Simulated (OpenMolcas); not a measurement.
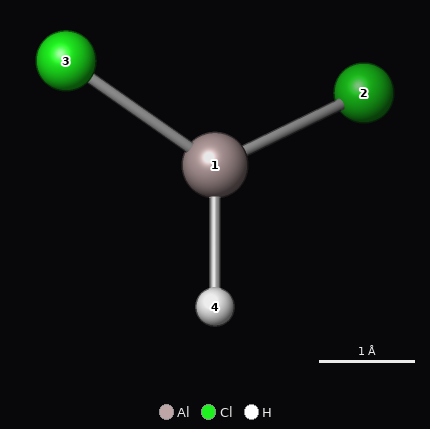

**Figure 1.** The structure (ball-and-stick view, seen at a tilt; atoms are numbered from 1 in the order of the input). Sticks mark near contacts. Bond lengths as drawn: Al–Cl 2.02 Å and Al–H 1.52 Å.

Single-point calculation, with input and output: AlHCl₂ (charge +1)

AlHCl₂, charge +1, multiplicity 2, computed with HF/STO-3G, UHF (OpenMolcas 26.06).

The geometry is that of the parent species in another charge or spin state. The geometry comes from this level: GFN2-xTB.

**Input file**
```
* AlCl2H Hartree-Fock

&GATEWAY
  BasLib=$CurrDir
  Coord=struct.xyz
  Basis=STO-3G
  Group=NoSym

&SEWARD

&SCF
  UHF
  Charge=1
  Spin=2
  Scramble=0.25
  PrOrbitals=1 1
```

**File struct.xyz**
```
4

Al    -0.047750    -0.080660    -0.000420
Cl     1.971850    -0.182600     0.014280
Cl    -1.095680     1.649890    -0.015830
H     -0.828410    -1.386630     0.001980
```

Launched with:
```bash
export MOLCAS_MEM=1860
pymolcas step1.input > step1.log
```

**What the program printed**
```
--- Start Module: gateway ---

                                              &GATEWAY

                       available to each process: 1.9 GB of memory, 1 thread

 Basis Set     1 Label: AL.STO-3G
 Basis set is read from library:.
 basistype.tbl is not found

 Basis Set     2 Label: CL.STO-3G
 Basis set is read from library:.
 basistype.tbl is not found

 Basis Set     3 Label: H.STO-3G
 Basis set is read from library:.
 basistype.tbl is not found

++    Symmetry information:
      ---------------------

                    Character Table for C1

                             E
                    a        1  x, y, xy, Rz, z, xz, Ry, yz, Rx, I
--

++    Basis set information:
      ----------------------

      Basis set label: AL.STO-3G.........

      Electronic valence basis set:
      ------------------
      Associated Effective Charge  13.000000 au
      Associated Actual Charge     13.000000 au
      Nuclear Model: Point charge

      Shell  nPrim  nBasis  Cartesian Spherical Contaminant
         s       9       3        X
         p       6       2        X

      Basis set label: CL.STO-3G.........

      Electronic valence basis set:
      ------------------
      Associated Effective Charge  17.000000 au
      Associated Actual Charge     17.000000 au
      Nuclear Model: Point charge

      Shell  nPrim  nBasis  Cartesian Spherical Contaminant
         s       9       3        X
         p       6       2        X

      Basis set label: H.STO-3G.........

      Electronic valence basis set:
      ------------------
      Associated Effective Charge   1.000000 au
      Associated Actual Charge      1.000000 au
      Nuclear Model: Point charge

      Shell  nPrim  nBasis  Cartesian Spherical Contaminant
         s       3       1        X
--

++    Molecular structure info:
      -------------------------

                    ************************************************
                    **** Cartesian Coordinates / bohr, angstrom ****
                    ************************************************

     Center  Label                x              y              z                     x              y              z
        1      AL1             -0.090234      -0.152425      -0.000794             -0.047750      -0.080660      -0.000420
        2      CL2              3.726256      -0.345064       0.026985              1.971850      -0.182600       0.014280
        3      CL3             -2.070535       3.117840      -0.029914             -1.095680       1.649890      -0.015830
        4      H4              -1.565468      -2.620351       0.003742             -0.828410      -1.386630       0.001980

                    ***************************************
                    *    InterNuclear Distances / bohr    *
                    ***************************************

               1 AL1           2 CL2           3 CL3           4 H4
    1 AL1      0.000000
    2 CL2      3.821451        0.000000
    3 CL3      3.823228        6.752610        0.000000
    4 H4       2.875238        5.760193        5.760474        0.000000

                    *******************************************
                    *    InterNuclear Distances / angstrom    *
                    *******************************************

               1 AL1           2 CL2           3 CL3           4 H4
    1 AL1      0.000000
    2 CL2      2.022225        0.000000
    3 CL3      2.023165        3.573327        0.000000
    4 H4       1.521510        3.048163        3.048312        0.000000
--

            Nuclear Potential Energy            168.85806437 au

--- Stop Module: gateway /rc=_RC_ALL_IS_WELL_ ---

--- Start Module: seward ---

                                              &SEWARD

                       available to each process: 1.9 GB of memory, 1 thread

               SEWARD will generate:
                  Multipole Moment integrals up to order  2
                  Kinetic Energy integrals
                  Nuclear Attraction integrals (point charge)
                  One-Electron Hamiltonian integrals
                  Velocity integrals
                  Orbital angular momentum around (  0.5503   0.9212  -0.0012 )
                  Velocity quadrupole around (  0.5503   0.9212  -0.0012 )
                  Two-Electron Repulsion integrals

                   Integrals are discarded if absolute value <: 1.00E-14
                   Integral cutoff threshold is set to       <: 1.00E-16

            Nuclear Potential Energy            168.85806437 au

      Basis set specifications :
      Symmetry species         a
      Basis functions           28

--- Stop Module: seward /rc=_RC_ALL_IS_WELL_ ---
--- Module seward spent 1 second ---

--- Start Module: scf ---

                                                &SCF

                       available to each process: 1.9 GB of memory, 1 thread

++    Input section:
      --------------

      Header of the integral files:

      Cartesian coordinates in angstrom:
      -----------------------------------------------------
      No.  Label        X            Y            Z
      -----------------------------------------------------
       1   AL1       -0.04775000  -0.08066000  -0.00042000
       2   CL2        1.97185000  -0.18260000   0.01428000
       3   CL3       -1.09568000   1.64989000  -0.01583000
       4   H4        -0.82841000  -1.38663000   0.00198000
      -----------------------------------------------------
      Nuclear repulsion energy =  168.85806437
--

++    Orbital specifications:
      -----------------------

      Symmetry species               1
                                     a
      Frozen orbitals                0
      Start temperature = 0.500
      End temperature   = 0.010
      Temperature Factor= 0.460
      Deleted orbitals               0
      Total number of orbitals      28
      Number of basis functions     28
--

      Molecular charge                           1.000

++    Optimization specifications:
      ----------------------------

      SCF Algorithm: Conventional USCF
      D(i)-D(i-1) density differences are used
      Number of density matrices in core                 5
      Maximum number of NDDO SCF iterations            400
      Maximum number of HF SCF iterations              400
      Threshold for SCF energy change             1.00E-09
      Threshold for density matrix                1.00E-04
      Threshold for Fock matrix                   1.50E-04
      Threshold for linear dependence             1.00E-09
      Threshold at which DIIS is turned on        1.50E-01
      Maximum depth in the DIIS procedure                5
      Maximum depth in the BFGS Hessian update          30
      Threshold at which QNR/C2DIIS is turned on  7.50E-02
      Threshold for Norm(delta) (QNR/C2DIIS)      1.00E-03
      All orbitals punched on: UHFORB
--

      Input vectors read from INPORB
      Orbital file label: *Guess orbitals
      Start orbitals are scrambled in order to introduce symmetry breaking

++ Convergence information
                               UHF SCF        iterations: Energy and convergence statistics

Iter     Tot. SCF        One-elec.       Two-elec.     Energy      Max Dij or  Max Fij      DNorm      TNorm      AccCon     Time
         Energy          Energy          Energy        Change      Delta Norm                                                in Sec.

 The total and one-electron energies are shifted by a value of      1000. a.u.

   1  -144.362310111  -914.079221469   600.858846986   0.00E+00    1.25E-01*   9.16E+00*    1.15E+01   1.40E+02   None         0.
   2  -146.569620799  -915.430104217   600.002419046  -2.21E+00*   3.51E-01*   4.66E-01*    5.14E+00   1.40E+02   EDIIS        0.
   3  -148.179788567  -916.972321386   599.934468447  -1.61E+00*   1.52E-01*   5.45E-02*    4.02E+00   1.40E+02   EDIIS        0.
   4  -148.436760731  -916.809328232   599.514503130  -2.57E-01*   4.40E-02*   1.83E-02*    1.21E+00   1.40E+02   EDIIS        0.
   5  -148.499497537  -916.841666073   599.484104165  -6.27E-02*   5.27E-02*   5.56E-02*    8.25E-01   1.40E+02   EDIIS        0.
   6  -148.555859586  -916.792143823   599.378219866  -5.64E-02*   5.28E-02*   2.52E-02*    9.05E-01   1.40E+02   EDIIS        0.
   7  -148.563650555  -916.787121456   599.365406529  -7.79E-03*   1.06E-01*   1.17E-02*    2.81E-01   1.40E+02   EDIIS        0.

       Fermi aufbau procedure completed!
      nOcc(alpha)=   24
      nOcc(beta) =   23

   8  -148.565653126  -916.756765945   599.333048447  -2.00E-03*   9.94E-02*   4.63E-03*    1.89E-01   1.40E+02   c2DIIS       0.
   9  -148.566329092  -916.748206021   599.323812558  -6.76E-04*   2.29E-02*   5.73E-02*    1.77E-01   1.40E+02   c2DIIS       0.
  10  -148.569792949  -916.651922289   599.224064969  -3.46E-03*   4.10E-02*   5.46E-03*    1.62E-01   1.40E+02   QNRc2DIIS    0.
  11  -148.570143269  -916.650647456   599.222439815  -3.50E-04*   6.10E-02*   5.04E-03*    7.15E-02   1.40E+02   QNRc2DIIS    0.
  12  -148.570421081  -916.650869109   599.222383657  -2.78E-04*   7.15E-02*   4.49E-03*    9.17E-02   1.40E+02   QNRc2DIIS    0.
  13  -148.570601042  -916.648640418   599.219975004  -1.80E-04*   5.18E-02*   3.89E-03*    1.05E-01   1.40E+02   QNRc2DIIS    0.
  14  -148.570711255  -916.645424608   599.216648981  -1.10E-04*   7.54E-02*   3.51E-03*    7.52E-02   1.40E+02   QNRc2DIIS    0.
  15  -148.570760810  -916.640462227   599.211637046  -4.96E-05*   3.05E-02*   4.69E-03*    1.10E-01   1.40E+02   QNRc2DIIS    0.
  16  -148.570969416  -916.637311440   599.208277652  -2.09E-04*   4.43E-01*   3.90E-03*    4.73E-02   1.40E+02   QNRc2DIIS    0.
  17  -148.572130091  -916.620001130   599.189806667  -1.16E-03*   8.82E-02*   3.92E-03*    6.76E-01   1.40E+02   QNRc2DIIS    0.
  18  -148.572269754  -916.603779195   599.173445070  -1.40E-04*   5.69E-02*   1.74E-03*    1.41E-01   1.40E+02   QNRc2DIIS    0.
  19  -148.572363818  -916.602015864   599.171587674  -9.41E-05*   3.86E-02*   1.41E-03*    9.49E-02   1.40E+02   QNRc2DIIS    0.
  20  -148.572401642  -916.605349158   599.174883145  -3.78E-05*   3.84E-02*   1.31E-03*    6.34E-02   1.40E+02   QNRc2DIIS    0.
  21  -148.572450902  -916.617270337   599.186755063  -4.93E-05*   5.61E-02*   1.27E-03*    5.87E-02   1.40E+02   QNRc2DIIS    0.
  22  -148.572510284  -916.636728151   599.206153496  -5.94E-05*   2.86E-02*   6.49E-04*    8.10E-02   1.40E+02   QNRc2DIIS    0.
  23  -148.572524303  -916.644740324   599.214151649  -1.40E-05*   1.78E-02*   6.51E-04*    4.13E-02   1.40E+02   QNRc2DIIS    0.
  24  -148.572533025  -916.645105456   599.214508059  -8.72E-06*   2.12E-03*   1.55E-04*    2.86E-02   1.40E+02   QNRc2DIIS    0.
  25  -148.572533445  -916.644727903   599.214130087  -4.20E-07*   3.52E-03*   1.15E-04     3.49E-03   1.40E+02   QNRc2DIIS    0.
  26  -148.572533824  -916.644202412   599.213604217  -3.79E-07*   5.47E-04    2.99E-05     5.55E-03   1.40E+02   QNRc2DIIS    0.
  27  -148.572533845  -916.644243056   599.213644839  -2.15E-08*   3.52E-04    1.82E-05     8.47E-04   1.40E+02   QNRc2DIIS    0.
  28  -148.572533853  -916.644191521   599.213593297  -7.93E-09*   1.34E-04    7.65E-06     6.21E-04   1.40E+02   QNRc2DIIS    0.
  29  -148.572533854  -916.644148325   599.213550100  -8.88E-10    6.30E-05    2.48E-06     2.11E-04   1.40E+02   QNRc2DIIS    0.

       Convergence after  29 Iterations
--

 *****************************************************************************************************************************
 *                                             SCF/KS-DFT Program, Final results                                             *
 *                                                       Final Results                                                       *
 *****************************************************************************************************************************

::    Total SCF energy                              -1148.5725338541
      One-electron energy                           -1916.6441483254
      Two-electron energy                             599.2135500998
      Nuclear repulsion energy                        168.8580643715
      Kinetic energy (interpolated)                  1127.7835622928
      Virial theorem                                    1.0184334763
      Total spin, S(S+1)                                0.7543290360
      Total spin, S                                     0.5021621805
      Max non-diagonal density matrix element           0.0000369118
      Max non-diagonal Fock matrix element              0.0000044237

      All orbitals with orbital energies smaller than  E(LUMO)+0.5 are printed

++    Molecular orbitals:
      -------------------

      Title: UHF orbitals (alpha)

      Molecular orbitals for symmetry species 1: a

          Orbital            1         2         3         4         5         6         7         8         9        10
          Energy         -104.2076 -103.8702  -58.2121  -10.8734  -10.5574   -8.3306   -8.3117   -8.3071   -8.0016   -7.9957
          Occ. No.          1.0000    1.0000    1.0000    1.0000    1.0000    1.0000    1.0000    1.0000    1.0000    1.0000

          Orbital           11        12        13        14        15        16        17        18        19        20
          Energy           -7.9953   -5.1274   -3.3575   -3.3541   -3.3533   -1.4509   -1.2103   -0.8974   -0.8800   -0.8261
          Occ. No.          1.0000    1.0000    1.0000    1.0000    1.0000    1.0000    1.0000    1.0000    1.0000    1.0000

          Orbital           21        22        23        24        25        26        27        28
          Energy           -0.7295   -0.6430   -0.6033   -0.5955    0.0180    0.0243    0.2914    0.3645
          Occ. No.          1.0000    1.0000    1.0000    1.0000    0.0000    0.0000    0.0000    0.0000

--

      All orbitals with orbital energies smaller than  E(LUMO)+0.5 are printed

++    Molecular orbitals:
      -------------------

      Title: UHF orbitals (beta)

      Molecular orbitals for symmetry species 1: a

          Orbital            1         2         3         4         5         6         7         8         9        10
          Energy         -104.2001 -103.8698  -58.2133  -10.8629  -10.5569   -8.3069   -8.3027   -8.2898   -7.9996   -7.9954
          Occ. No.          1.0000    1.0000    1.0000    1.0000    1.0000    1.0000    1.0000    1.0000    1.0000    1.0000

          Orbital           11        12        13        14        15        16        17        18        19        20
          Energy           -7.9951   -5.1296   -3.3594   -3.3564   -3.3543   -1.3411   -1.2058   -0.8594   -0.7937   -0.7067
          Occ. No.          1.0000    1.0000    1.0000    1.0000    1.0000    1.0000    1.0000    1.0000    1.0000    1.0000

          Orbital           21        22        23        24        25        26
          Energy           -0.6351   -0.6018   -0.5903   -0.3337    0.0135    0.0363
          Occ. No.          1.0000    1.0000    1.0000    0.0000    0.0000    0.0000

--

++    Molecular charges:
      ------------------

      Mulliken charges per centre and basis function type
      ---------------------------------------------------

                            AL1                     CL2                     CL3                     H4
                     alpha        beta       alpha        beta       alpha        beta       alpha        beta
      1s           2.4140      2.4599      2.9956      2.9965      3.0058      2.9972      0.5988      0.4910
      2px          1.2021      1.2360      1.7491      1.7063      1.9588      1.3797      0.0000      0.0000
      2pz          1.0548      1.0586      1.9593      1.9581      1.9859      1.9833      0.0000      0.0000
      2py          1.1867      1.2059      1.9748      1.9751      1.9143      1.5524      0.0000      0.0000
      Total        5.8576      5.9603      8.6787      8.6360      8.8649      7.9126      0.5988      0.4910
      Total             11.8179                 17.3147                 16.7775                  1.0898

      Charge            1.1821                 -0.3147                  0.2225                 -0.0898

      Total electronic charge=   47.000000

      Total            charge=    1.000000
--

++    Molecular orbitals:
      -------------------

      Title: Natural orbitals

      Molecular orbitals for symmetry species 1: a

          Orbital            1         2         3         4         5         6         7         8         9        10
          Energy         -104.2038 -103.8700  -58.2127  -10.8677  -10.5572   -8.3099   -8.3090   -8.3047   -8.0005   -7.9955
          Occ. No.          2.0000    2.0000    2.0000    2.0000    2.0000    2.0000    2.0000    2.0000    2.0000    2.0000

          Orbital           11        12        13        14        15        16        17        18        19        20
          Energy           -7.9952   -5.1285   -3.3583   -3.3553   -3.3529   -1.1976   -1.0118   -0.6154   -0.6058   -0.7982
          Occ. No.          2.0000    2.0000    2.0000    2.0000    2.0000    2.0000    2.0000    2.0000    2.0000    2.0000

          Orbital           21        22        23        24        25        26        27        28
          Energy           -0.7576   -1.1413   -0.7317   -0.5926    0.2332    0.1824    0.2778    0.0158
          Occ. No.          1.9998    1.9997    1.9983    1.0000    0.0017    0.0003    0.0002    0.0000

--

++    Molecular properties:
      ---------------------

      Charge (e):
                      =    1.0000
      Dipole Moment (debye):
      Origin of the operator (angstrom)=    0.2912    0.4875   -0.0006
                   X= -5.4303E+00               Y=  9.3731E-01               Z= -4.5368E-02           Total=  5.5108E+00
      Center of Charge (angstrom)
                     X=   -0.83937664               Y=    0.68260352               Z=   -0.01009428
      Quadrupole Moment (debye*angstrom):
      Origin of the operator (angstrom)=    0.2912    0.4875   -0.0006
                  XX= -3.2148E+01              XY=  2.4257E-01              XZ= -1.7750E-02              YY= -2.9921E+01
                  YZ=  5.6025E-03              ZZ= -2.9580E+01
      In traceless form (debye*angstrom)
                  XX= -2.3976E+00              XY=  3.6385E-01              XZ= -2.6625E-02              YY=  9.4340E-01
                  YZ=  8.4038E-03              ZZ=  1.4542E+00
--

--- Stop Module: scf /rc=_RC_ALL_IS_WELL_ ---
--- Module scf spent 1 second ---

.##################.
.# Happy landing! #.
.##################.

    Timing: Wall=3.88 User=2.57 System=0.55
```

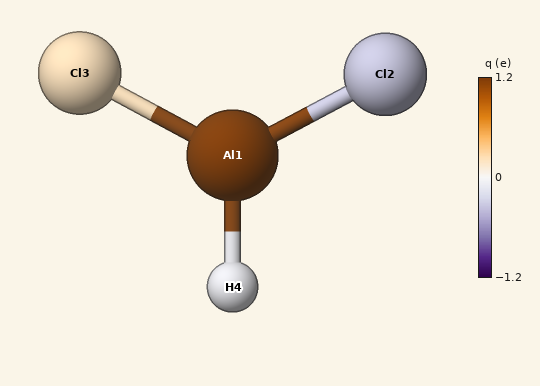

**Figure 2.** Mulliken charges, as the colour of each atom (ball-and-stick view, seen on its broad side; atoms are numbered from 1 in the order of the input). By element: Al +1.18, Cl −0.31 to +0.22 and H −0.09 e.

**Key numbers**

```tsv
quantity	value
outcome	converged
total energy	−1148.572534 hartree
basis functions	28
⟨S²⟩	0.754
hardware	1 thread of Intel Xeon @ 2.50GHz (Skylake/Cascade Lake), 32 GiB of memory available, shared host
wall time	4.2 s
peak memory	0.37 GiB
```
